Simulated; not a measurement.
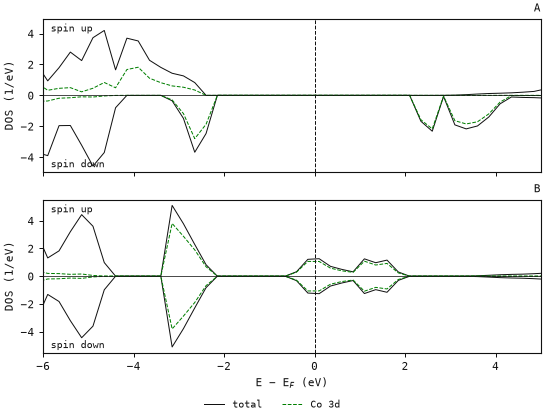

Spin-resolved densities of states of RbCoF3, space group P1 (No. 1), 5 atoms in the cell, a cell with substituted atoms, in two magnetic states on the same cell (spin down negative; each from its own Fermi level; a run without spin polarisation is drawn as two equal halves). Method: DFT with r2SCAN, PAW plane waves, Ueff = 3.7 eV on Co d, spin-polarised, 5×5×5 k mesh, 500 eV cutoff, Fermi-Dirac smearing of 0.014 eV.

**Which panel is which state: ferromagnetic and non-magnetic?**

A is ferromagnetic (net moment 3.0 μB, local moments 3.0 μB in all, gap 4.67 eV); B is non-magnetic (metal). Unequal spin channels mark a net moment; equal ones mean that moments cancel or are absent.

**Which of these states is lowest in energy?**

The ferromagnetic one; the non-magnetic state lies 576 meV an atom higher. Other orders weren't compared here.

The structure was built from a prototype or by substitution, so it need not be a known phase.

Time and hardware: of two timed runs behind this (inputs of 5 atoms), the shorter needed 90 s of wall time and the longer 2.1 min, on one thread (processor not recorded). The program was a development build.
